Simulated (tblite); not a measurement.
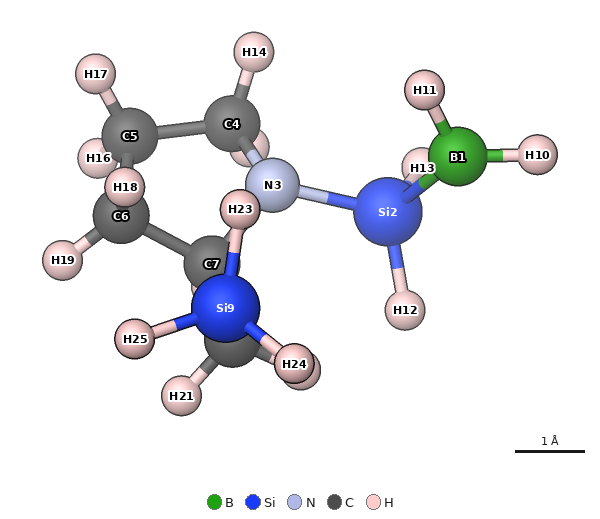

Figure 1. The input geometry (ball-and-stick view, seen at a tilt; atoms are numbered from 1 in the order of the input).

Run report: C₅H₁₆BNSi₂, geometry relaxation (part 1 of 4)

- system: C₅H₁₆BNSi₂
- method: GFN2-xTB geometry optimisation, gas phase (tblite 0.8.0)

It belongs to a series of runs on one base structure; here: H on C replaced by CH2SiH3.

## Log
```
step      E/eV     max force
  0    -719.84352    1.899
  1    -720.06175    1.125
  2    -720.16383    0.783
  3    -720.24310    0.712
  4    -720.31560    0.657
  5    -720.36722    0.569
  6    -720.40408    0.406
  7    -720.43452    0.387
  8    -720.45994    0.351
  9    -720.48155    0.313
 10    -720.50220    0.339
 11    -720.51904    0.282
 12    -720.53053    0.238
 13    -720.53778    0.179
 14    -720.54260    0.161
 15    -720.54697    0.173
 16    -720.55301    0.211
 17    -720.56079    0.269
 18    -720.56757    0.195
 19    -720.57142    0.114
 20    -720.57355    0.097
 21    -720.57545    0.122
 22    -720.57787    0.117
 23    -720.58025    0.085
 24    -720.58205    0.071
 25    -720.58346    0.094
 26    -720.58519    0.111
 27    -720.58772    0.110
 28    -720.59117    0.138
 29    -720.59529    0.152
 30    -720.59965    0.129
 31    -720.60419    0.143
 32    -720.60936    0.167
 33    -720.61540    0.200
 34    -720.62146    0.197
 35    -720.62644    0.122
 36    -720.63016    0.111
 37    -720.63323    0.104
 38    -720.63634    0.135
 39    -720.63951    0.146
 40    -720.64180    0.123
 41    -720.64344    0.120
 42    -720.64496    0.073
 43    -720.64660    0.069
 44    -720.64763    0.082
 45    -720.64928    0.079
 46    -720.65063    0.069
 47    -720.65221    0.080
 48    -720.65397    0.092
 49    -720.65604    0.089
 50    -720.65785    0.083
 51    -720.65910    0.066
 52    -720.66005    0.072
 53    -720.66111    0.085
 54    -720.66260    0.081
 55    -720.66462    0.102
 56    -720.66683    0.100
 57    -720.66872    0.121
 58    -720.67044    0.102
 59    -720.67244    0.084
 60    -720.67582    0.110
 61    -720.67875    0.131
 62    -720.68279    0.136
 63    -720.68636    0.122
 64    -720.68999    0.110
 65    -720.69284    0.132
 66    -720.69485    0.160
 67    -720.69726    0.122
 68    -720.69961    0.103
 69    -720.70384    0.137
 70    -720.70618    0.145
 71    -720.71023    0.105
 72    -720.71234    0.099
 73    -720.71410    0.088
 74    -720.71597    0.093
 75    -720.71813    0.115
 76    -720.71986    0.108
 77    -720.72209    0.081
 78    -720.72368    0.077
 79    -720.72533    0.082
 80    -720.72666    0.079
 81    -720.72773    0.078
 82    -720.72875    0.087
 83    -720.72978    0.082
 84    -720.73097    0.063
 85    -720.73153    0.053
 86    -720.73209    0.042
 87    -720.73265    0.051
 88    -720.73340    0.067
 89    -720.73426    0.068
 90    -720.73513    0.062
 91    -720.73590    0.058
 92    -720.73663    0.054
 93    -720.73734    0.049
 94    -720.73816    0.055
 95    -720.73907    0.060
 96    -720.74006    0.076
 97    -720.74096    0.065
 98    -720.74176    0.058
 99    -720.74251    0.075
100    -720.74342    0.091
101    -720.74438    0.099
102    -720.74534    0.069
103    -720.74617    0.077
104    -720.74701    0.081
105    -720.74799    0.064
106    -720.74922    0.082
107    -720.75042    0.078
108    -720.75150    0.087
109    -720.75256    0.082
110    -720.75408    0.087
111    -720.75618    0.103
112    -720.75854    0.110
113    -720.76066    0.098
114    -720.76233    0.086
115    -720.76369    0.071
116    -720.76509    0.075
117    -720.76621    0.083
118    -720.76704    0.069
119    -720.76773    0.078
120    -720.76872    0.069
121    -720.76939    0.060
122    -720.77001    0.047
123    -720.77047    0.046
124    -720.77098    0.062
125    -720.77164    0.073
126    -720.77250    0.066
127    -720.77340    0.064
128    -720.77439    0.075
129    -720.77558    0.080
130    -720.77714    0.104
131    -720.77874    0.088
132    -720.78003    0.070
133    -720.78092    0.079
134    -720.78181    0.066
135    -720.78300    0.074
136    -720.78435    0.073
137    -720.78516    0.067
138    -720.78573    0.040
139    -720.78616    0.037
140    -720.78668    0.038
141    -720.78704    0.043
142    -720.78746    0.050
143    -720.78786    0.040
144    -720.78831    0.038
145    -720.78871    0.038
146    -720.78906    0.035
147    -720.78934    0.034
148    -720.78961    0.031
149    -720.78984    0.036
150    -720.79012    0.045
151    -720.79044    0.047
152    -720.79081    0.040
153    -720.79120    0.040
154    -720.79160    0.042
155    -720.79207    0.048
156    -720.79267    0.049
157    -720.79342    0.053
158    -720.79419    0.068
159    -720.79484    0.061
160    -720.79537    0.048
161    -720.79589    0.048
162    -720.79635    0.043
163    -720.79670    0.042
164    -720.79697    0.037
165    -720.79721    0.045
166    -720.79753    0.054
167    -720.79798    0.048
168    -720.79854    0.046
169    -720.79905    0.037
170    -720.79946    0.043
171    -720.79987    0.045
172    -720.80040    0.051
173    -720.80119    0.058
174    -720.80229    0.072
175    -720.80364    0.086
176    -720.80518    0.100
177    -720.80714    0.132
178    -720.80955    0.167
179    -720.81275    0.165
180    -720.81586    0.139
181    -720.81867    0.160
182    -720.82129    0.176
183    -720.82435    0.137
184    -720.82643    0.129
185    -720.82925    0.081
186    -720.83128    0.083
187    -720.83304    0.076
188    -720.83471    0.070
189    -720.83556    0.058
190    -720.83649    0.052
191    -720.83747    0.062
192    -720.83832    0.071
193    -720.83909    0.056
194    -720.83982    0.044
195    -720.84031    0.039
196    -720.84065    0.034
197    -720.84095    0.029
198    -720.84118    0.023
199    -720.84130    0.023
200    -720.84138    0.021
201    -720.84145    0.014
202    -720.84151    0.013
203    -720.84155    0.015
204    -720.84159    0.012
205    -720.84163    0.012
206    -720.84167    0.014
207    -720.84173    0.019
208    -720.84182    0.026
209    -720.84193    0.026
210    -720.84203    0.020
211    -720.84211    0.014
212    -720.84217    0.020
213    -720.84224    0.023
214    -720.84233    0.024
215    -720.84242    0.027
216    -720.84248    0.021
217    -720.84252    0.017
218    -720.84256    0.013
219    -720.84259    0.010
220    -720.84261    0.010
221    -720.84263    0.008
```

## Trajectory as extended XYZ (Å, eV, eV/Å), 33 of the 222 frames kept, from step=0 to step=221
```
25
Properties=species:S:1:pos:R:3:forces:R:3 step=0 energy=-719.84352
B     2.3327   -2.2298    0.3686    0.4410   0.5630   1.3560
Si    1.9911   -0.4769   -0.4261   -0.0280  -1.2410   0.4760
N     0.5735    0.1766    0.3803    1.0580   0.0640  -1.0320
C     0.8234    1.3311    1.2102    0.5530   0.2140   0.3440
C    -0.5450    1.9509    1.4081   -0.8800   1.6520   0.3210
C    -1.4686    1.1529    0.4953    0.3250   0.2320  -0.1680
C    -0.4227    0.7042   -0.5392   -0.7060  -0.4190   0.9420
C    -0.9665   -0.2927   -1.4984   -0.2330   0.2110  -1.8570
Si   -1.8172   -1.7560   -0.7260   -0.5920  -0.8310   0.3590
H     3.3423   -2.7585    0.1120   -0.2230  -0.3150  -0.2370
H     1.9542   -2.3811    1.5008    0.0070  -0.3030  -0.7680
H     1.8382   -0.5623   -1.8813    0.1660   0.4040  -0.1880
H     3.1947    0.3254   -0.1340   -0.0390   0.2570  -0.1770
H     1.3070    1.0608    2.1680   -0.0700   0.0480  -0.5590
H     1.4488    2.0641    0.6469    0.0300  -0.2450   0.5650
H    -0.5376    3.0146    1.0364    0.0110  -0.7670   0.5900
H    -0.8715    1.9452    2.4571    0.0730   0.0660  -0.2930
H    -1.8179    0.2700    1.0598   -0.2260   0.5010  -0.5620
H    -2.2572    1.7577    0.0276    0.0150  -0.3720   0.4360
H    -0.0044    1.5831   -1.0289   -0.0780   0.3150  -0.4460
H    -1.7272    0.2214   -2.1506    0.7100  -0.2740   0.4290
H    -0.1766   -0.6597   -2.1923   -0.5170   0.3830   0.3790
H    -1.3321   -1.9985    0.6441   -0.1330  -0.1170  -0.2690
H    -1.5864   -2.9229   -1.6050   -0.0010   0.0750   0.1890
H    -3.2858   -1.4954   -0.7668    0.3340  -0.1010   0.1700
25
Properties=species:S:1:pos:R:3:forces:R:3 step=7 energy=-720.43452
B     2.4723   -2.1935    0.5290   -0.2960  -0.1170  -0.1360
Si    2.0352   -0.5418   -0.4097    0.0230  -0.0260   0.2560
N     0.6448    0.2504    0.2755   -0.0200   0.0870   0.0040
C     0.8391    1.3572    1.2014    0.0410   0.1200   0.0820
C    -0.5517    1.9944    1.4256   -0.1120   0.1050  -0.0280
C    -1.4530    1.1853    0.4894   -0.0900   0.0720   0.0730
C    -0.4495    0.7053   -0.5581   -0.1640   0.1190   0.0430
C    -1.0056   -0.3035   -1.5348   -0.0100   0.0660  -0.2360
Si   -1.8437   -1.8021   -0.7376   -0.0610  -0.0420  -0.0090
H     3.3215   -2.8658    0.0784   -0.0840  -0.0240   0.2260
H     1.9133   -2.5029    1.5174    0.2730  -0.0690  -0.1450
H     1.8992   -0.4950   -1.8804    0.0930  -0.1030   0.0410
H     3.1752    0.3644   -0.1961    0.2760   0.2630  -0.0670
H     1.3090    1.0249    2.1277   -0.0670  -0.1680  -0.0110
H     1.5094    2.1033    0.7499    0.0120   0.0720   0.0750
H    -0.5391    3.0475    1.1177    0.0310  -0.1870   0.0540
H    -0.8869    1.9656    2.4664    0.1270  -0.1320  -0.1450
H    -1.8778    0.3239    1.0057    0.1100  -0.0340   0.0540
H    -2.2886    1.7427    0.0708    0.1040   0.1930  -0.0600
H    -0.0968    1.5852   -1.1188   -0.0840   0.1890  -0.2100
H    -1.7085    0.2391   -2.1756   -0.0620  -0.1160   0.0700
H    -0.2026   -0.6225   -2.1986   -0.0260  -0.0640   0.0110
H    -1.3527   -2.0442    0.6188   -0.0090  -0.0790  -0.0510
H    -1.5850   -2.9716   -1.5850   -0.0350  -0.0280   0.0430
H    -3.2886   -1.5218   -0.7126    0.0300  -0.0960   0.0650
25
Properties=species:S:1:pos:R:3:forces:R:3 step=14 energy=-720.54260
B     2.4516   -2.2142    0.5305    0.0050   0.0490   0.0650
Si    2.0806   -0.5067   -0.3617    0.0200   0.0460  -0.0110
N     0.6666    0.3306    0.2074   -0.0080  -0.0170  -0.0110
C     0.8392    1.3767    1.2012    0.0650  -0.0130   0.0050
C    -0.5495    2.0011    1.4296    0.0010   0.0160  -0.0080
C    -1.4537    1.2163    0.4796   -0.0210   0.0060   0.0140
C    -0.4707    0.7447   -0.5957   -0.0170   0.0570   0.0170
C    -1.0257   -0.3036   -1.5476    0.0320   0.0590  -0.0340
Si   -1.8499   -1.8169   -0.7482    0.0290   0.0100   0.0480
H     3.2906   -2.9194    0.1229    0.0160   0.0450  -0.1310
H     1.9550   -2.5845    1.5216   -0.1130   0.0820   0.0200
H     1.9622   -0.5238   -1.8322    0.0030  -0.1410  -0.0780
H     3.2293    0.4375   -0.2407    0.0200  -0.0340   0.0730
H     1.2762    0.9596    2.1096   -0.0550  -0.0750   0.0400
H     1.5338    2.1437    0.8319    0.0260   0.0540   0.0270
H    -0.5356    3.0569    1.1514   -0.0020  -0.0390   0.0570
H    -0.8678    1.9239    2.4689   -0.0070  -0.0090  -0.0460
H    -1.8695    0.3500    0.9928   -0.0160  -0.0470  -0.0170
H    -2.2746    1.8068    0.0774    0.0280   0.0490  -0.0260
H    -0.1836    1.6272   -1.1961    0.0200   0.0650  -0.0740
H    -1.7471    0.2113   -2.1898   -0.0150  -0.0890   0.0400
H    -0.2173   -0.6243   -2.2056   -0.0300  -0.0200   0.0150
H    -1.3564   -2.0940    0.5956    0.0760  -0.0210   0.0770
H    -1.6007   -3.0042   -1.5690   -0.0180  -0.0050  -0.0600
H    -3.2938   -1.5704   -0.6674   -0.0390  -0.0270   0.0000
25
Properties=species:S:1:pos:R:3:forces:R:3 step=21 energy=-720.57545
B     2.4471   -2.1871    0.5470   -0.0720   0.0390  -0.0390
Si    2.0994   -0.4889   -0.3633   -0.0050   0.1200  -0.0200
N     0.6872    0.3794    0.1601   -0.0090  -0.0140  -0.0350
C     0.8428    1.3763    1.2060    0.0260  -0.0500  -0.0180
C    -0.5451    1.9962    1.4338   -0.0050   0.0200   0.0140
C    -1.4478    1.2354    0.4666   -0.0020   0.0030  -0.0330
C    -0.4721    0.7765   -0.6220    0.0050  -0.0280   0.0120
C    -1.0309   -0.3060   -1.5391    0.0280   0.0370  -0.0210
Si   -1.8370   -1.8269   -0.7218    0.0570   0.0440  -0.0070
H     3.2586   -2.8923    0.0857    0.0100  -0.0230   0.0350
H     1.9164   -2.5608    1.5187   -0.0070   0.0220   0.0200
H     1.9915   -0.6201   -1.8331    0.0050   0.0100   0.0160
H     3.2607    0.4460   -0.2183   -0.0780  -0.0720  -0.0460
H     1.2363    0.9025    2.1079    0.0250  -0.0170  -0.0030
H     1.5525    2.1575    0.8963    0.0310  -0.0300   0.0600
H    -0.5316    3.0574    1.1848    0.0120   0.0150   0.0080
H    -0.8684    1.8961    2.4673   -0.0340  -0.0120   0.0300
H    -1.8720    0.3596    0.9587   -0.0270   0.0090  -0.0300
H    -2.2553    1.8501    0.0748   -0.0320  -0.0070  -0.0260
H    -0.2110    1.6605   -1.2395   -0.0160  -0.0720  -0.0240
H    -1.7792    0.1654   -2.1832    0.0310   0.0170   0.0360
H    -0.2294   -0.6315   -2.2031   -0.0170  -0.0080   0.0160
H    -1.3160   -2.1205    0.6110    0.0360  -0.0030   0.0080
H    -1.6196   -2.9930   -1.5831    0.0300  -0.0150  -0.0140
H    -3.2880   -1.6075   -0.6456    0.0090   0.0150   0.0640
25
Properties=species:S:1:pos:R:3:forces:R:3 step=28 energy=-720.59117
B     2.4042   -2.1654    0.5398    0.0780  -0.0210   0.0550
Si    2.0957   -0.4735   -0.3863   -0.0650  -0.0150   0.0100
N     0.6946    0.4083    0.1288    0.0020   0.0370   0.0240
C     0.8425    1.3565    1.2190   -0.0480   0.0140   0.0190
C    -0.5436    1.9897    1.4411   -0.0410  -0.0530  -0.0280
C    -1.4470    1.2575    0.4511   -0.0030  -0.0750  -0.1160
C    -0.4738    0.7946   -0.6374    0.0680  -0.0590  -0.0860
C    -1.0270   -0.3040   -1.5356   -0.0460  -0.0850   0.0190
Si   -1.8049   -1.8309   -0.7027   -0.0090  -0.0260   0.0230
H     3.2248   -2.8768    0.1006   -0.0390  -0.0310   0.0340
H     1.8815   -2.5153    1.5247   -0.0380   0.0110  -0.0020
H     2.0044   -0.6525   -1.8468   -0.0400   0.0640  -0.0810
H     3.2603    0.4407   -0.2474    0.0360   0.0300  -0.0340
H     1.2139    0.8379    2.1069   -0.0520  -0.0320   0.0120
H     1.5759    2.1384    0.9731   -0.0010  -0.0240  -0.0220
H    -0.5187    3.0551    1.2141    0.0350   0.0170   0.0000
H    -0.8891    1.8691    2.4653    0.0120   0.0040   0.0450
H    -1.8937    0.3790    0.9173    0.0170  -0.0180   0.0450
H    -2.2509    1.8727    0.0522    0.0240   0.0920   0.0100
H    -0.2308    1.6551   -1.2921    0.0300   0.0550   0.0850
H    -1.7837    0.1599   -2.1705   -0.0490   0.0010  -0.0460
H    -0.2338   -0.6357   -2.2055    0.0170   0.0440   0.0070
H    -1.2519   -2.1354    0.6199    0.0210   0.0150  -0.0800
H    -1.6021   -2.9862   -1.5929   -0.0050   0.0680   0.0770
H    -3.2578   -1.6144   -0.5701    0.0960  -0.0120   0.0280
25
Properties=species:S:1:pos:R:3:forces:R:3 step=35 energy=-720.62644
B     2.3349   -2.1172    0.5564    0.0580  -0.0170  -0.0110
Si    2.0817   -0.4584   -0.4616    0.0000  -0.0990   0.0520
N     0.7075    0.4452    0.0727   -0.0370  -0.0590   0.0510
C     0.8138    1.2851    1.2515    0.0050  -0.0300  -0.0150
C    -0.5570    1.9535    1.4435    0.0810   0.0030   0.0230
C    -1.4470    1.2893    0.3954    0.0190   0.0540   0.0920
C    -0.4675    0.8208   -0.6825    0.0080   0.0800   0.0200
C    -1.0236   -0.3003   -1.5498    0.0080   0.0270   0.0380
Si   -1.7136   -1.8257   -0.6485    0.0210  -0.0170   0.0170
H     3.1337   -2.8924    0.1851   -0.0690   0.0150   0.0430
H     1.7668   -2.3852    1.5475    0.0380   0.0430  -0.0790
H     1.9654   -0.6250   -1.9284   -0.0470   0.0050   0.0760
H     3.2616    0.4357   -0.3662    0.0980   0.0690   0.0090
H     1.0919    0.6733    2.1169    0.0080  -0.0090  -0.0470
H     1.5926    2.0524    1.1250   -0.0010  -0.0830   0.0090
H    -0.4761    3.0250    1.2635   -0.0300   0.0290  -0.0260
H    -0.9367    1.8071    2.4544   -0.0090   0.0220  -0.0360
H    -1.9310    0.4179    0.8386   -0.0890   0.0390  -0.0740
H    -2.1970    1.9724   -0.0016   -0.0520  -0.0940   0.0290
H    -0.2271    1.6794   -1.3368   -0.0060   0.0390  -0.0510
H    -1.8144    0.1258   -2.1705   -0.0060   0.0090  -0.0290
H    -0.2344   -0.6215   -2.2267   -0.0150   0.0110  -0.0820
H    -1.0446   -2.1534    0.6078    0.0730   0.0320   0.0160
H    -1.5514   -2.9566   -1.5674   -0.0630  -0.0440   0.0120
H    -3.1394   -1.6231   -0.3519    0.0080  -0.0260  -0.0360
```

The GFN2-xTB geometry optimisation behind this (25 atoms in its input) took 4.4 s on one thread of Arm Neoverse N1, with a peak memory of 0.18 GiB. The host was shared, so the time is rough.
